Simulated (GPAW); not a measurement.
**Se K-edge XANES of InSe (R3m)**

How do site, polarisation and core hole shape the Se K edge of InSe (R3m)?

Main program and level: GPAW 26.7.0; X-ray absorption from dipole matrix elements to empty bands, plane-wave PAW LDA.

The database entry behind the starting cell differs from later determinations by our own check (c about 1.5 % long), so it need not match the best structure at ambient conditions.

## (1) The starting structure

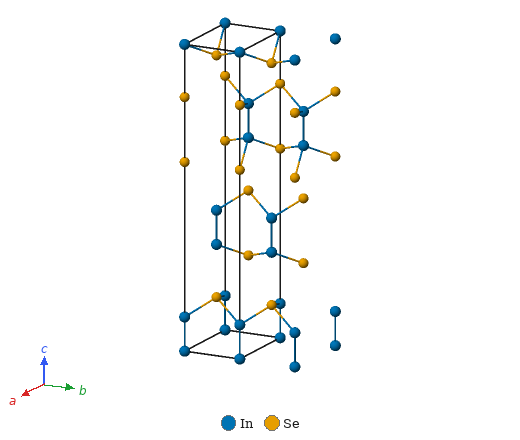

Start, viewed from a free direction; indium blue, selenium orange. 1×2×1 cells are drawn. This picture shows the conventional cell, with its axes. Bonds to atoms that aren't drawn are left out. Some periodic images of atoms are drawn too.

Structure file:

```
In Se
1.0
     2.00000    1.15470    8.44000
    -2.00000    1.15470    8.44000
     0.00000   -2.30940    8.44000
In Se
2 2
Cartesian
  0.0000 0.0000 22.4994
  0.0000 0.0000 0.0000
  0.0000 0.0000 4.3525
  0.0000 0.0000 9.7102
```

## (2) The field without a hole

A plain self-consistent run shows whether there is a gap, which decides the set-up of the core-hole run.

scf.py reads:

```python
import numpy as np
from ase import Atoms
from ase.parallel import parprint, paropen
from gpaw import GPAW, PW, FermiDirac, Mixer, MixerDif, setup_paths
from gpaw.test import gen
setup_paths.insert(0, '.')
gen('Se', name='nch1s', xcname='LDA', corehole=(1, 0, 0), write_xml=True)
from gpaw.mpi import world
world.barrier()

atoms = Atoms('In2Se2',
    cell=[[2, 1.15470054, 8.44],
     [-2, 1.15470054, 8.44],
     [0, -2.30940108, 8.44]],
    scaled_positions=[[0.8886, 0.8886, 0.8886],
     [0, 0, 0],
     [0.1719, 0.1719, 0.1719],
     [0.3835, 0.3835, 0.3835]],
    pbc=True)
atoms.calc = calc = GPAW(legacy_gpaw=True, mode=PW(430, force_complex_dtype=True), xc='LDA', setups={2: 'nch1s'},
    kpts={'size': (7, 7, 7), 'gamma': True}, occupations=FermiDirac(0.05),
    charge=0, mixer=Mixer(0.1, 5, 50), maxiter=150,
    convergence={'density': 0.0001, 'eigenstates': 1e-6}, txt='scf.txt')
energy = atoms.get_potential_energy() + calc.get_reference_energy()
ef = calc.get_fermi_level()
out = dict(energy=energy, fermi=ef, forces=atoms.get_forces().tolist())
parprint(f'all-electron energy {energy:.4f} eV, Fermi level {ef:.4f} eV')
ev = np.array([[calc.get_eigenvalues(k, s) for k in range(len(calc.get_ibz_k_points()))] for s in range(calc.get_number_of_spins())])
out['homo'], out['lumo'], out['counts'] = ev[ev < ef].max(), ev[ev > ef].min(), sorted(set((ev < ef).sum((0, 2)).tolist()))
out['filled'] = (ev[:, 0] < ef).sum(1).tolist()
import json
with paropen('out.json', 'w') as f:
    json.dump(out, f)
```

The run is started by

```bash
> OMP_NUM_THREADS=1 mpirun -n 4 gpaw python scf.py
```

Numbers of over 12 decimals in the logs are rounded to 6 here.

Output:

```text
Input parameters:
  convergence: {density: 0.0001,
                eigenstates: 1e-06}
  kpts: {gamma: True,
         size: (7, 7, 7)}
  maxiter: 150
  mixer: {backend: pulay,
          beta: 0.1,
          method: separate,
          nmaxold: 5,
          weight: 50}
  mode: {ecut: 430.0,
         force_complex_dtype: True,
         name: pw}
  occupations: {fixmagmom: False,
                name: fermi-dirac,
                width: 0.05}
  setups: {2: nch1s}

Initialize ...

[... PAW data sets ...]

Reference energy: -451702.928118  # eV

Spin-paired calculation

[... convergence settings ...]
Symmetries present (total): 2
  [... symmetry matrices ...]

343 k-points: 7 x 7 x 7 Monkhorst-Pack grid
100 k-points in the irreducible part of the Brillouin zone
       k-points in crystal coordinates                weights
   0:     0.00000000    0.00000000    0.00000000          1/343
   1:     0.00000000    0.00000000    0.14285714          2/343
   2:     0.00000000    0.00000000    0.28571429          2/343
   3:     0.00000000    0.00000000    0.42857143          2/343
   4:     0.14285714   -0.14285714    0.00000000          2/343
   5:     0.14285714   -0.14285714    0.14285714          4/343
   6:     0.14285714   -0.14285714    0.28571429          4/343
   7:     0.14285714   -0.14285714    0.42857143          4/343
   8:     0.14285714    0.00000000   -0.42857143          4/343
   9:     0.14285714    0.00000000   -0.28571429          4/343
          ...
  99:     0.42857143    0.42857143    0.42857143          2/343

Wave functions: Plane wave expansion
  Cutoff energy: 430.000 eV
  Number of coefficients (min, max): 2345, 2386
  Pulay-stress correction: 0.000000 eV/Ang^3 (de/decut=0.000000)
  Using FFTW library
  Wavefunction extrapolation:
    Improved wavefunction reuse through dual PAW basis

Occupation numbers: Fermi-Dirac:
  width: 0.0500  # eV

Eigensolver
   Davidson(niter=2)

Densities:
  Coarse grid: 42*42*42 grid
  Fine grid: 84*84*84 grid
  Total Charge: 0.000000

Density mixing:
  Method: separate
  Backend: pulay
  Linear mixing parameter: 0.1
  old densities: 5
  Width of damping distribution: 1.1
  Damping of long wavelength oscillations: 50

[... Hamiltonian set-up ...]
Number of atoms: 4
Number of atomic orbitals: 26
Number of bands in calculation: 26
Number of valence electrons: 38
Bands to converge: occupied

... initialized

Initializing position-dependent things.

Density initialized from atomic densities
Creating initial wave functions:
  26 bands from LCAO basis set

       In

       Se

       Se

       In

Atomic positions and initial magnetic moments

Positions:
   0 In     0.000000    0.000000   22.499352    ( 0.0000,  0.0000,  0.0000)
   1 In     0.000000    0.000000    0.000000    ( 0.0000,  0.0000,  0.0000)
   2 Se     0.000000   -0.000000    4.352508    ( 0.0000,  0.0000,  0.0000)
   3 Se     0.000000   -0.000000    9.710220    ( 0.0000,  0.0000,  0.0000)

Unit cell:
           periodic     x           y           z      points  spacing
  1. axis:    yes    2.000000    1.154701    8.440000    42     0.0817
  2. axis:    yes   -2.000000    1.154701    8.440000    42     0.0817
  3. axis:    yes    0.000000   -2.309401    8.440000    42     0.0817

  Lengths:   8.750253   8.750253   8.750253
  Angles:   26.425182  26.425182  26.425182

Effective grid spacing dv^(1/3) = 0.1164

iter:   1   -17.332405
iter:   2   -17.170412   -1.91  -1.25
iter:   3   -16.999670   -2.22  -1.33
iter:   4   -16.947850   -2.30  -1.54
iter:   5   -16.949909   -2.72  -1.89
iter:   6   -16.938579c  -3.19  -2.18
iter:   7   -16.938420c  -4.51  -2.91
iter:   8   -16.938268c  -4.65  -3.07
iter:   9   -16.938243c  -5.10  -3.37
iter:  10   -16.938242c  -6.14c -3.61
iter:  11   -16.938240c  -5.82  -3.64
iter:  12   -16.938238c  -6.41c -3.78
iter:  13   -16.938237c  -7.55c -3.91
iter:  14   -16.938237c  -6.95c -4.18c

Converged after 14 iterations.

Dipole moment: (-0.000000, -0.000000, 6.231168) |e|*Ang

Energy contributions relative to reference atoms: (reference = -451702.928118)

Kinetic:        +39.053351
Potential:      -37.240387
External:        +0.000000
XC:             -19.105031
Entropy (-ST):   -0.000045
Local:           +0.353853
SIC:             +0.000000
--------------------------
Free energy:    -16.938260
Extrapolated:   -16.938237

Showing only first 2 kpts
 Kpt  Band  Eigenvalues  Occupancy
  0    17      3.17176    2.00000
  0    18      3.17176    2.00000
  0    19      5.93051    0.00000
  0    20      6.28808    0.00000

  1    17      2.95604    2.00000
  1    18      3.27382    2.00000
  1    19      6.33487    0.00000
  1    20      7.04513    0.00000

Fermi level: 4.54561

Gap: 0.587 eV
Transition (v -> c):
  (s=0, k=57, n=18, [0.43, -0.43, 0.43]) -> (s=0, k=99, n=19, [0.43, 0.43, 0.43])
Direct/indirect transitions are different
Direct gap: 0.640 eV
Transition at: (s=0, k=99, n=18, [0.43, 0.43, 0.43])

Forces in eV/Ang:
  0 In    0.00000    0.00000    0.26081
  1 In    0.00000    0.00000   -0.24351
  2 Se    0.00000   -0.00000    0.07889
  3 Se    0.00000   -0.00000   -0.09725
Scalar-relativistic atomic LDA calculation for Se (Selenium, Z=34)
Core hole in 1s state (1s occupation: 2.0)
600 radial gridpoints.
|------------------------------------------------|
|------------------------------------------------|
[... the atom generator's iteration count ...]

Energy contributions:
-------------------------
Kinetic:    +2473.673807
XC:           -84.568572
Potential:  -4815.191637
-------------------------
Total:      -2426.086403

state      eigenvalue         ekin         rmax
-----------------------------------------------
1s^2.0 :  -458.454063   585.610500        0.029
2s^2.0 :   -58.944272   113.958427        0.165
2p^6.0 :   -51.926385   111.024402        0.132
3s^2.0 :    -7.811225    26.858720        0.503
3p^6.0 :    -5.612216    24.321149        0.500
3d^10.0:    -1.962010    19.216000        0.451
4s^2.0 :    -0.642093     3.714776        1.502
4p^4.0 :    -0.244602     2.288913        1.798
-----------------------------------------------
(units: Bohr and Hartree)

Generating PAW setup
Kinetic energy of the core from tauc = 2487.595922
Cutoffs:
rc(s)=1.600
rc(p)=1.900
rc(d)=1.600
rc(vbar)=1.440
rc(comp)=1.600
rc(nct)=1.900

Kinetic energy of the core states: 2457.088603
Charge: 0.0
Core electrons: 28.0
Valence electrons: 6.0
Pseudo-core charge: 1.089569
Shape function alpha=3.906
Pseudo-electron charge 7.390631
state    eigenvalue         norm
--------------------------------
4s(2) :    -0.642093     1.095786
*s    :     0.357907
4p(4) :    -0.244602     1.027373
*p    :     0.755398
*d    :     0.000000
--------------------------------

Diagonalizing with gridspacing h=0.050

state   all-electron     PAW
-------------------------------
4s:      -0.642093    -0.642657
4p:      -0.244602    -0.244988
*d:                    0.040490
*f:                    0.073581
-------------------------------
all-electron energy -451719.8664 eV, Fermi level 4.5456 eV
```

Run time: 1.8 min. Hardware: 4 MPI ranks of Arm Neoverse V1, shared host; peak memory 0.29 GiB; 7.1 min of CPU time.

The mesh shows a gap of 0.59 eV, so the hole is first treated in a charged cell, without the excited electron.

## (3) Spectrum without a core hole, Se atom 3

Without a hole the spectrum is the empty density of states of the right symmetry on the absorber, weighted by matrix elements. It needs only the small cell and serves as the baseline. The data set with a hole of occupation 0 only carries the core orbital.

The absorber has 3 In at 2.63 Å (pyramidal, site symmetry 3m).

xas.py reads:

```python
import numpy as np
from ase import Atoms
from ase.parallel import parprint, paropen
from gpaw import GPAW, PW, FermiDirac, Mixer, MixerDif, setup_paths
from gpaw.test import gen
setup_paths.insert(0, '.')
gen('Se', name='nch1s', xcname='LDA', corehole=(1, 0, 0), write_xml=True)
from gpaw.mpi import world
world.barrier()

atoms = Atoms('In2Se2',
    cell=[[2, 1.15470054, 8.44],
     [-2, 1.15470054, 8.44],
     [0, -2.30940108, 8.44]],
    scaled_positions=[[0.8886, 0.8886, 0.8886],
     [0, 0, 0],
     [0.1719, 0.1719, 0.1719],
     [0.3835, 0.3835, 0.3835]],
    pbc=True)
atoms.calc = calc = GPAW(legacy_gpaw=True, mode=PW(430, force_complex_dtype=True), xc='LDA', setups={2: 'nch1s'},
    kpts={'size': (7, 7, 7), 'gamma': True}, occupations=FermiDirac(0.02),
    charge=0, mixer=Mixer(0.1, 5, 50), maxiter=150,
    convergence={'density': 0.0001, 'eigenstates': 1e-6}, txt='scf.txt')
energy = atoms.get_potential_energy() + calc.get_reference_energy()
ef = calc.get_fermi_level()
out = dict(energy=energy, fermi=ef, forces=atoms.get_forces().tolist())
parprint(f'all-electron energy {energy:.4f} eV, Fermi level {ef:.4f} eV')
ev = np.array([[calc.get_eigenvalues(k, s) for k in range(len(calc.get_ibz_k_points()))] for s in range(calc.get_number_of_spins())])
out['homo'], out['lumo'], out['counts'] = ev[ev < ef].max(), ev[ev > ef].min(), sorted(set((ev < ef).sum((0, 2)).tolist()))
out['filled'] = (ev[:, 0] < ef).sum(1).tolist()

from ase.units import Ha
from gpaw.xas import dipole_matrix_elements
nb = int(calc.get_number_of_electrons() / 2) + 73
top, nb = nb, nb + 8 + nb // 12
nscf = calc.fixed_density(kpts={'size': (5, 5, 5), 'gamma': True}, nbands=nb,
    convergence={'bands': top, 'eigenstates': 1e-5}, maxiter=60, txt='nscf.txt')
cell = atoms.cell.array
ops = [cell.T @ U.T @ np.linalg.inv(cell.T) for U in nscf.wfs.kd.symmetry.op_scc]
filled = [19]  # bands filled in the ground state, by spin
E = np.arange(-25, 34, 0.1)
fwhm = np.interp(E, [4, 25], [2.33, 3.5])
Y, X, zero, highest = 0, 0, 1e9, 1e9
for spin in range(nscf.get_number_of_spins()):
    wfs = nscf.wfs
    A = dipole_matrix_elements(wfs.setups[2])
    eps = np.zeros((wfs.kd.nibzkpts, nb))
    d = np.zeros((3, A.shape[1], wfs.kd.nibzkpts, nb), complex)
    for kpt in wfs.kpt_u:
        if kpt.s == spin and 2 in kpt.P_ani:
            eps[kpt.k] = kpt.eps_n * Ha
            d[:, :, kpt.k] = (kpt.weight * wfs.nspins / 2) ** 0.5 * np.inner(A, kpt.P_ani[2])
    world.sum(eps)
    world.sum(d)
    T = np.einsum('amkn,bmkn->abkn', d, d.conj()).real
    T = sum(np.einsum('ai,ijkn,bj->abkn', R, T, R) for R in ops) / len(ops)
    empty = np.ones_like(eps, bool) & (np.arange(nb) >= filled[spin])
    zero, highest = min(zero, eps[empty].min()), min(highest, eps[:, top - 1].min())
    lines = [(eps, T, empty)] if spin == 0 else lines + [(eps, T, empty)]
for eps, T, empty in lines:
    f = np.einsum('aakn->akn', T).reshape(3, -1)
    x = eps.ravel() - zero
    w = np.interp(x, E, fwhm) / 2.35482
    g = np.exp(-0.5 * ((E[:, None] - x) / w) ** 2) / (w * (2 * np.pi) ** 0.5)
    Y = Y + (f * empty.ravel()) @ g.T
    X = X + (f * ~empty.ravel()) @ g.T
out.update(E=E.round(2).tolist(), xas=Y.tolist(), xes=X.tolist(), zero=zero, valid=highest - zero, nk=len(eps), nb=nb)
for i in range(0, len(E), 10):
    parprint(f'{E[i]:7.2f}', *(f'{v:10.3e}' for v in Y[:, i]))
import json
with paropen('out.json', 'w') as f:
    json.dump(out, f)
```

The run is started by

```bash
> OMP_NUM_THREADS=1 mpirun -n 4 gpaw python xas.py
```

Output:

```text
Input parameters:
  convergence: {density: 0.0001,
                eigenstates: 1e-06}
  kpts: {gamma: True,
         size: (7, 7, 7)}
  maxiter: 150
  mixer: {backend: pulay,
          beta: 0.1,
          method: separate,
          nmaxold: 5,
          weight: 50}
  mode: {ecut: 430.0,
         force_complex_dtype: True,
         name: pw}
  occupations: {fixmagmom: False,
                name: fermi-dirac,
[...]
*p    :     0.755398
*d    :     0.000000
--------------------------------

Diagonalizing with gridspacing h=0.050

state   all-electron     PAW
-------------------------------
4s:      -0.642093    -0.642657
4p:      -0.244602    -0.244988
*d:                    0.040490
*f:                    0.073581
-------------------------------
all-electron energy -451719.8664 eV, Fermi level 4.5232 eV
[...]
32.00  9.358e-08  9.358e-08  9.838e-08
  33.00  1.076e-07  1.076e-07  1.012e-07
[key lines of the parts left out:]
Converged after 14 iterations.
Dipole moment: (-0.000000, -0.000000, 6.231219) |e|*Ang
Free energy:    -16.938253
Fermi level: 4.52317
```

Run time: 3.8 min. Hardware: 4 MPI ranks; peak memory 0.42 GiB.

The Se K spectrum, Se atom 3, no core hole (energy from the lowest empty level; intensity scaled to a mean of 1 over the first 20 eV; polarised curves are means over the symmetry-equivalent atoms):

| E (eV) | isotropic | ε ⊥ c | ε ∥ c |
| --- | --- | --- | --- |
| -2.0 | 0.01 | 0.00 | 0.01 |
| -0.5 | 0.23 | 0.18 | 0.33 |
| 1.0 | 1.20 | 1.08 | 1.43 |
| 2.5 | 1.43 | 1.46 | 1.38 |
| 4.0 | 1.34 | 1.61 | 0.80 |
| 5.5 | 0.92 | 1.08 | 0.60 |
| 7.0 | 1.17 | 1.21 | 1.09 |
| 8.5 | 1.40 | 1.40 | 1.40 |
| 10.0 | 0.98 | 0.94 | 1.05 |
| 11.5 | 0.60 | 0.53 | 0.74 |
| 13.0 | 0.71 | 0.71 | 0.73 |
| 14.5 | 0.91 | 0.95 | 0.81 |
| 16.0 | 0.83 | 0.79 | 0.91 |
| 17.5 | 0.74 | 0.63 | 0.96 |
| 19.0 | 0.86 | 0.81 | 0.97 |
| 20.5 | 0.99 | 1.04 | 0.89 |
| 22.0 | 0.88 | 0.91 | 0.81 |
| 23.5 | 0.76 | 0.75 | 0.78 |
| 25.0 | 0.88 | 0.91 | 0.82 |
| 26.5 | 1.09 | 1.18 | 0.89 |
| 28.0 | 1.08 | 1.14 | 0.97 |
| 29.5 | 0.92 | 0.87 | 1.01 |
| 31.0 | 0.87 | 0.81 | 0.98 |

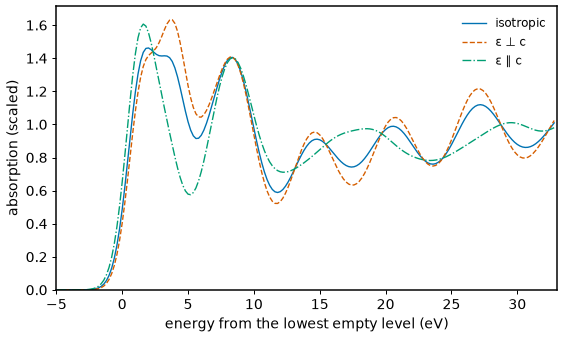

The Se K edge, Se atom 3, no core hole: main maxima at 2.0, 8.4 and 27.2 eV.

Main maxima below 30 eV (height): 2.0 eV (1.46), 8.4 eV (1.40), 14.8 eV (0.91), 20.6 eV (0.99) and 27.2 eV (1.12). A K edge sees empty p states on the absorber.

The same matrix elements for filled bands give the Se K emission of Se atom 3 (ground-state approximation; energy from the lowest empty level, largest value 1):

| E (eV) | emission |
| --- | --- |
| -24.0 | 0.00 |
| -22.5 | 0.00 |
| -21.0 | 0.00 |
| -19.5 | 0.00 |
| -18.0 | 0.00 |
| -16.5 | 0.00 |
| -15.0 | 0.01 |
| -13.5 | 0.01 |
| -12.0 | 0.00 |
| -10.5 | 0.00 |
| -9.0 | 0.01 |
| -7.5 | 0.09 |
| -6.0 | 0.22 |
| -4.5 | 0.51 |
| -3.0 | 0.99 |
| -1.5 | 0.63 |
| 0.0 | 0.10 |
| 1.5 | 0.00 |
| 3.0 | 0.00 |

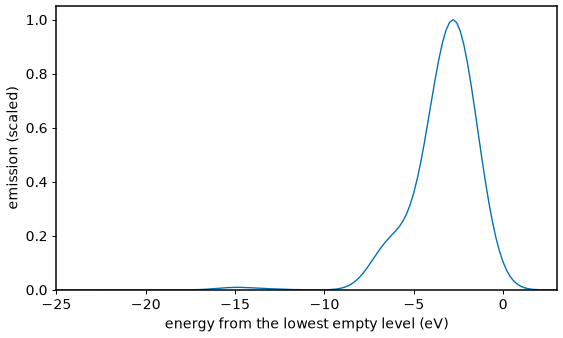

X-ray emission from the filled bands.

Emission maxima: -2.8 eV (1.00).

## (4) Spectrum without a core hole, Se atom 4

This cheap baseline ignores the attraction of the hole: it shows the absorber's empty states as they are in the ground state. The data set with a hole of occupation 0 only carries the core orbital.

The absorber has 3 In at 2.64 Å (pyramidal, site symmetry 3m).

xas.py: that of step 3 with these lines changed.

```diff
@@ -19,3 +19,3 @@
     pbc=True)
-atoms.calc = calc = GPAW(legacy_gpaw=True, mode=PW(430, force_complex_dtype=True), xc='LDA', setups={2: 'nch1s'},
+atoms.calc = calc = GPAW(legacy_gpaw=True, mode=PW(430, force_complex_dtype=True), xc='LDA', setups={3: 'nch1s'},
     kpts={'size': (7, 7, 7), 'gamma': True}, occupations=FermiDirac(0.02),
@@ -45,3 +45,3 @@
     wfs = nscf.wfs
-    A = dipole_matrix_elements(wfs.setups[2])
+    A = dipole_matrix_elements(wfs.setups[3])
     eps = np.zeros((wfs.kd.nibzkpts, nb))
@@ -49,5 +49,5 @@
     for kpt in wfs.kpt_u:
-        if kpt.s == spin and 2 in kpt.P_ani:
+        if kpt.s == spin and 3 in kpt.P_ani:
             eps[kpt.k] = kpt.eps_n * Ha
-            d[:, :, kpt.k] = (kpt.weight * wfs.nspins / 2) ** 0.5 * np.inner(A, kpt.P_ani[2])
+            d[:, :, kpt.k] = (kpt.weight * wfs.nspins / 2) ** 0.5 * np.inner(A, kpt.P_ani[3])
     world.sum(eps)
```

Output:

```text
Input parameters:
  convergence: {density: 0.0001,
                eigenstates: 1e-06}
  kpts: {gamma: True,
         size: (7, 7, 7)}
  maxiter: 150
  mixer: {backend: pulay,
          beta: 0.1,
          method: separate,
          nmaxold: 5,
          weight: 50}
  mode: {ecut: 430.0,
         force_complex_dtype: True,
         name: pw}
  occupations: {fixmagmom: False,
                name: fermi-dirac,
[...]
*p    :     0.755398
*d    :     0.000000
--------------------------------

Diagonalizing with gridspacing h=0.050

state   all-electron     PAW
-------------------------------
4s:      -0.642093    -0.642657
4p:      -0.244602    -0.244988
*d:                    0.040490
*f:                    0.073581
-------------------------------
all-electron energy -451719.8664 eV, Fermi level 4.5232 eV
[...]
32.00  9.196e-08  9.196e-08  1.201e-07
  33.00  1.068e-07  1.068e-07  1.172e-07
[key lines of the parts left out:]
Converged after 14 iterations.
Dipole moment: (-0.000000, -0.000000, 6.231219) |e|*Ang
Free energy:    -16.938253
Fermi level: 4.52317
```

The job ended after 3.7 min (4 MPI ranks; peak memory 0.42 GiB).

The Se K spectrum, Se atom 4, no core hole (energy from the lowest empty level; intensity scaled to a mean of 1 over the first 20 eV; polarised curves are means over the symmetry-equivalent atoms):

| E (eV) | isotropic | ε ⊥ c | ε ∥ c |
| --- | --- | --- | --- |
| -2.0 | 0.01 | 0.00 | 0.01 |
| -0.5 | 0.23 | 0.18 | 0.33 |
| 1.0 | 1.20 | 1.08 | 1.44 |
| 2.5 | 1.44 | 1.45 | 1.40 |
| 4.0 | 1.34 | 1.58 | 0.85 |
| 5.5 | 0.95 | 1.11 | 0.65 |
| 7.0 | 1.21 | 1.29 | 1.03 |
| 8.5 | 1.29 | 1.31 | 1.24 |
| 10.0 | 0.96 | 0.90 | 1.07 |
| 11.5 | 0.62 | 0.52 | 0.82 |
| 13.0 | 0.73 | 0.72 | 0.76 |
| 14.5 | 0.94 | 1.00 | 0.84 |
| 16.0 | 0.87 | 0.82 | 0.97 |
| 17.5 | 0.75 | 0.64 | 0.99 |
| 19.0 | 0.80 | 0.76 | 0.87 |
| 20.5 | 0.91 | 0.99 | 0.76 |
| 22.0 | 0.88 | 0.92 | 0.81 |
| 23.5 | 0.83 | 0.80 | 0.88 |
| 25.0 | 0.92 | 0.93 | 0.88 |
| 26.5 | 1.09 | 1.19 | 0.88 |
| 28.0 | 1.05 | 1.13 | 0.89 |
| 29.5 | 0.88 | 0.84 | 0.95 |
| 31.0 | 0.89 | 0.79 | 1.10 |

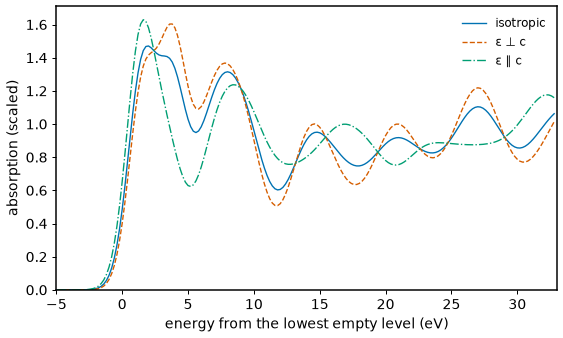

The Se K edge, Se atom 4, no core hole: main maxima at 2.0, 8.0 and 27.0 eV.

Main maxima below 30 eV (height): 2.0 eV (1.47), 8.0 eV (1.32), 14.8 eV (0.95), 21.0 eV (0.92) and 27.0 eV (1.10). 

The same matrix elements for filled bands give the Se K emission of Se atom 4 (ground-state approximation; energy from the lowest empty level, largest value 1):

(Unchanged from step 3.)

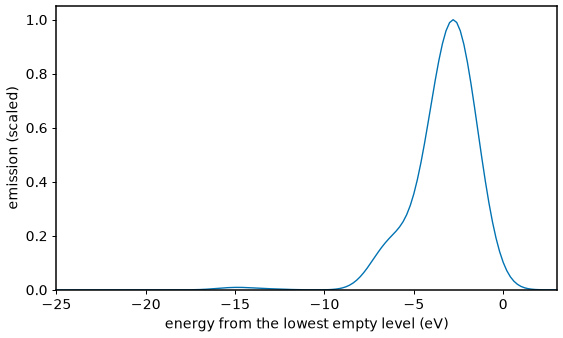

X-ray emission from the filled bands.

Emission maxima: -2.8 eV (1.00).

(Continued in part 2 of 3.)

[Banner, clock and machine lines of the logs are left out without a mark of their own.]

[Logs are printed without paths, hosts, clocks, repeated set-up lines and the standing remarks that a program may print on its own settings, such as how far it seeks lower states.]

[Hosts, paths, dates, database ids (printed as entryN), source tags and the programs' standing remarks are cut or masked in the printed files.]

[Lists of maxima count a maximum above −3 eV only where it reaches 4 % of the highest in the window and stands out from its surroundings by 2 % of it (1.5 % where it reaches 55 %); shoulders and weaker maxima are passed over, and of the rest the first, up to two pre-edge ones and the few strongest are named.]
